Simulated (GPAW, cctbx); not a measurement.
# Where the spherical-atom model fails for Ti₃AlC

Ti₃AlC, cubic, space group Pm3̄m (No. 221), a = 4.179 Å. X-ray intensities were simulated from a density by PBE in GPAW (a 550 eV cutoff and 6 × 6 × 6 k-points), with known thermal motion and noise (60,000 counts for the strongest reflection, and 0.5 % on top), and then refined in cctbx with spherical atoms, as is usual. The goodness of fit tells how far the misfit exceeds the noise, for three ranges of the data; d is the spacing of the reflecting planes.

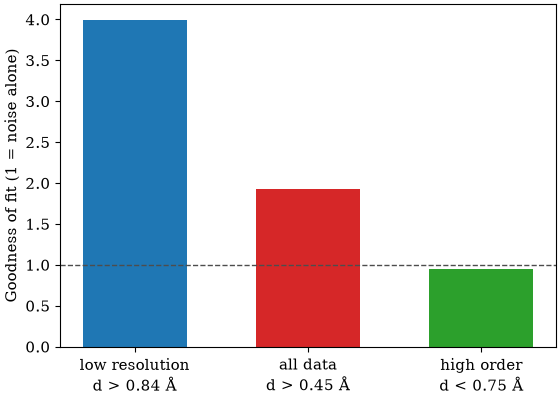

With the low-resolution data alone the goodness of fit is 4.0, with the high-order data 1.0. The shared and shifted outer electrons show at low angles; at high angles the cores do nearly all of the scattering, and they stay spherical. In all three fits the displacement parameters stay within 5 % or three standard uncertainties of the true ones.

| data | unique reflections | goodness of fit | R1 (%) |
| --- | --- | --- | --- |
| low resolution | 24 | 3.99 | 0.52 |
| all data | 119 | 1.92 | 0.38 |
| high order | 86 | 0.95 | 0.30 |

Whether Ti₃AlC takes this structure at room conditions isn't tested here.

What the underlying runs cost (Ti3AlC), on shared hosts:

| program | run | level | atoms | k-mesh | cutoff | hardware | runs | wall time |
| --- | --- | --- | --- | --- | --- | --- | --- | --- |
| GPAW | SCF and density | PBE | 5 | 6×6×6 | 550 eV | 4 MPI ranks of Arm Neoverse V2 | 1 | 11 s |
| cctbx | simulated reflections | – | – | – | – | 1 thread of Arm Neoverse V2 | 1 | 0.24 s |
| cctbx | refinement | – | – | – | – | 1 thread of Arm Neoverse V2 | 3 | 0.33 to 0.35 s each |

Each time is that of one step. Some steps read the files of earlier runs, which need not all be listed here.
